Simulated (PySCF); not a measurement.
## GeH₂SO: excited-state calculation

- system: GeH₂SO
- method: ADC(2)/def2-SVP, RHF (PySCF 2.14.0)

The geometry comes from this level: PBE0-D4/def2-TZVP.

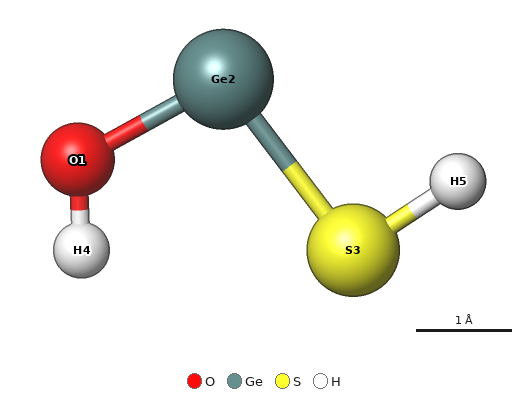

**Figure 1.** The structure as given in the input (ball-and-stick view, seen on its broad side; atoms are numbered from 1 in the order of the input). Sticks mark near contacts. Bond lengths as drawn: Ge–O 1.78 Å, Ge–S 2.26 Å, H–O 0.96 Å and H–S 1.34 Å.

## The input (calc.py)
```python
# [OH][Ge][SH]
from pyscf import gto, adc

mol = gto.Mole()
mol.atom = '''
O     -1.346000    -1.001300     0.399800
Ge    -0.897400     0.628900    -0.164200
S      1.343300     0.336500    -0.206300
H     -0.632500    -1.625200     0.561400
H      1.582700     1.587400    -0.632100
'''
mol.basis = 'def2-svp'
mol.verbose = 4
mol.max_memory = 1860
mol.build()

mf = mol.RHF()
mf.kernel()

myadc = adc.ADC(mf, frozen=15)
myadc.method = 'adc(2)'

myadc.method_type = 'ee'
e, vec, osc, x = myadc.kernel(nroots=6)

roots = e * 27.211386
print('root  energy (eV)  strength')
for i, (w, f) in enumerate(zip(roots, osc), 1):
    print('%3d %10.4f %10.5f' % (i, w, f))
```

Hardware: 1 thread of Arm Neoverse V1, 24 GiB of memory available, shared host.

Run as:
```bash
OMP_NUM_THREADS=1 python calc.py
```

## Log
```
PySCF version 2.14.0

[INPUT] num. atoms = 5
[INPUT] num. electrons = 58
[INPUT] charge = 0
[INPUT] spin (= nelec alpha-beta = 2S) = 0
[INPUT] symmetry False subgroup None
[INPUT] Mole.unit = angstrom
[INPUT] Symbol           X                Y                Z      unit          X                Y                Z       unit  Magmom
[INPUT]  1 O     -1.346000000000  -1.001300000000   0.399800000000 AA   -2.543571363665  -1.892182768527   0.755512504601 Bohr   0.0
[INPUT]  2 Ge    -0.897400000000   0.628900000000  -0.164200000000 AA   -1.695840224185   1.188448759739  -0.310293029654 Bohr   0.0
[INPUT]  3 S      1.343300000000   0.336500000000  -0.206300000000 AA    2.538469103128   0.635892840916  -0.389850499498 Bohr   0.0
[INPUT]  4 H     -0.632500000000  -1.625200000000   0.561400000000 AA   -1.195251773787  -3.071182897643   1.060892246331 Bohr   0.0
[INPUT]  5 H      1.582700000000   1.587400000000  -0.632100000000 AA    2.990869537349   2.999751250135  -1.194495883338 Bohr   0.0

nuclear repulsion = 246.184723634284
number of shells = 32
number of NR pGTOs = 148
number of NR cGTOs = 74
basis = def2-svp
ecp = {}

******** <class 'pyscf.scf.hf.RHF'> ********
method = RHF
initial guess = minao
damping factor = 0
level_shift factor = 0
DIIS = <class 'pyscf.scf.diis.CDIIS'>
diis_start_cycle = 1
diis_space = 8
diis_damp = 0
SCF conv_tol = 1e-09
SCF conv_tol_grad = None
SCF max_cycles = 50
direct_scf = True
direct_scf_tol = 1e-13
Set gradient conv threshold to 3.16228e-05
Initial guess from minao.
init E= -2547.77012511007
  HOMO = -0.251537877014971  LUMO = -0.0176866032001546  gap/eV = 6.36342
cycle= 1 E= -2548.43974353359  delta_E= -0.67  |g|= 0.569  |ddm|= 2.16
  HOMO = -0.356629808232505  LUMO = 0.0233400666985411  gap/eV = 10.33951
cycle= 2 E= -2548.48957039929  delta_E= -0.0498  |g|= 0.395  |ddm|= 0.763
  HOMO = -0.35154496694604  LUMO = 0.0362737298473936  gap/eV = 10.55308
cycle= 3 E= -2548.5196674254  delta_E= -0.0301  |g|= 0.0462  |ddm|= 0.286
  HOMO = -0.351764402248519  LUMO = 0.0422984336139205  gap/eV = 10.72300
cycle= 4 E= -2548.52064674311  delta_E= -0.000979  |g|= 0.0141  |ddm|= 0.0897
  HOMO = -0.35195750654947  LUMO = 0.0415160362963585  gap/eV = 10.70696
cycle= 5 E= -2548.52078900797  delta_E= -0.000142  |g|= 0.00455  |ddm|= 0.038
  HOMO = -0.352009360106649  LUMO = 0.0417824986991437  gap/eV = 10.71562
cycle= 6 E= -2548.52080591894  delta_E= -1.69e-05  |g|= 0.00176  |ddm|= 0.0135
  HOMO = -0.352008274390489  LUMO = 0.0417093470927083  gap/eV = 10.71360
cycle= 7 E= -2548.52080847601  delta_E= -2.56e-06  |g|= 0.000619  |ddm|= 0.00492
  HOMO = -0.351955499756423  LUMO = 0.0417251001743191  gap/eV = 10.71259
cycle= 8 E= -2548.52080878814  delta_E= -3.12e-07  |g|= 0.000169  |ddm|= 0.00169
  HOMO = -0.351940535641416  LUMO = 0.0417330358607835  gap/eV = 10.71240
cycle= 9 E= -2548.52080882311  delta_E= -3.5e-08  |g|= 4.51e-05  |ddm|= 0.000553
  HOMO = -0.351932740966829  LUMO = 0.0417340394871637  gap/eV = 10.71222
cycle= 10 E= -2548.52080882558  delta_E= -2.47e-09  |g|= 1.2e-05  |ddm|= 0.000149
  HOMO = -0.351933494465273  LUMO = 0.0417330389904462  gap/eV = 10.71221
cycle= 11 E= -2548.52080882577  delta_E= -1.88e-10  |g|= 3.94e-06  |ddm|= 4.15e-05
  HOMO = -0.351933168948017  LUMO = 0.0417333455540074  gap/eV = 10.71221
```

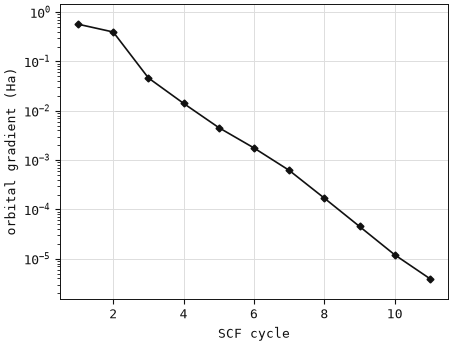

**Figure 2.** Convergence of the self-consistent field: orbital gradient against the SCF cycle. The residual falls at every step.

```
Extra cycle  E= -2548.52080882578  delta_E= -1.55e-11  |g|= 2.05e-06  |ddm|= 8.5e-06
converged SCF energy = -2548.52080882578

******** <class 'pyscf.adc.radc.RADC'> ********
******** ADC Orbital Information ********
Number of Frozen Occupied Orbitals: 15
Number of Frozen Virtual Orbitals: 0
Number of Active Occupied Orbitals: 14
Number of Active Virtual Orbitals: 45
*****************************************
Reference correlation energy (doubles): -0.52980045
MP2 correlation energy of reference state (a.u.) = -0.52980045

******** <class 'pyscf.adc.radc_ee.RADCEE'> ********
max_space = 12
max_cycle = 50
conv_tol = 1e-08

*************************************************************
        ADC calculation summary (singlet states only)
*************************************************************
adc(2) root 0  |  Energy (Eh) =   0.1623334620  |  Energy (eV) =   4.41731850  |  Osc. strength = 0.03839197  |  conv = True
adc(2) root 1  |  Energy (Eh) =   0.1820968213  |  Energy (eV) =   4.95510690  |  Osc. strength = 0.07730286  |  conv = True
adc(2) root 2  |  Energy (Eh) =   0.2233960115  |  Energy (eV) =   6.07891510  |  Osc. strength = 0.00940019  |  conv = True
adc(2) root 3  |  Energy (Eh) =   0.2373195561  |  Energy (eV) =   6.45779405  |  Osc. strength = 0.06197653  |  conv = True
adc(2) root 4  |  Energy (Eh) =   0.2529979702  |  Energy (eV) =   6.88442543  |  Osc. strength = 0.00253701  |  conv = True
adc(2) root 5  |  Energy (Eh) =   0.2603406723  |  Energy (eV) =   7.08423053  |  Osc. strength = 0.26394125  |  conv = True
root  energy (eV)  strength
  1     4.4173    0.03839
  2     4.9551    0.07730
  3     6.0789    0.00940
  4     6.4578    0.06198
  5     6.8844    0.00254
  6     7.0842    0.26394
```

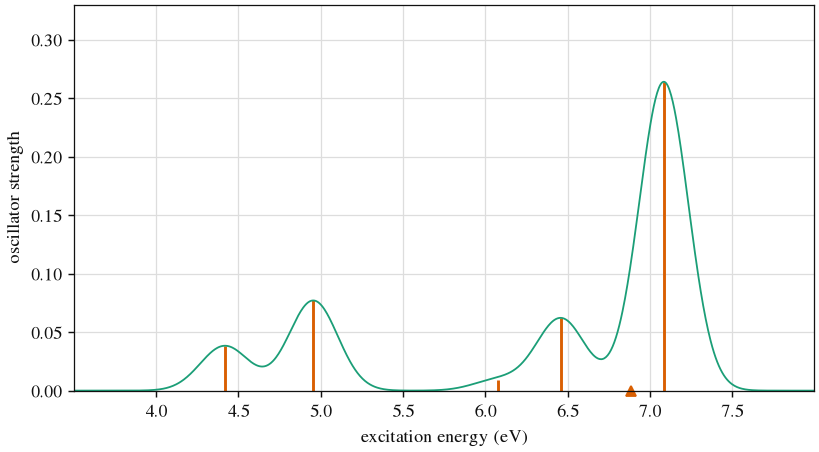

**Figure 3.** Computed excitations as sticks (degenerate states added up, dark ones marked on the axis), with a Gaussian envelope of 0.35 eV full width at half maximum, scaled to the tallest. Of the 6 states the lowest lies at 4.42 eV (f = 0.038); the strongest line is at 7.08 eV, or 175 nm (f = 0.264).

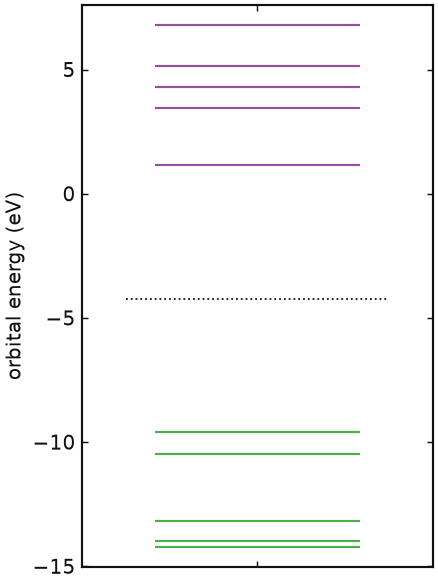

**Figure 4.** Orbital energies near the frontier (SCF reference); the dotted line parts filled from empty levels, and levels within 0.02 eV of each other stand side by side. Highest filled −9.58 eV, lowest empty 1.14 eV, 10.72 eV apart.

## Summary

- outcome: converged
- SCF energy: −2548.520809 hartree
- correlation energy: −0.529800 hartree
- basis functions: 74
- HOMO of the SCF reference: −9.58 eV
- LUMO of the SCF reference: 1.14 eV
- lowest excitation: 4.42 eV
- wall time: 20 s
- peak memory: 0.55 GiB
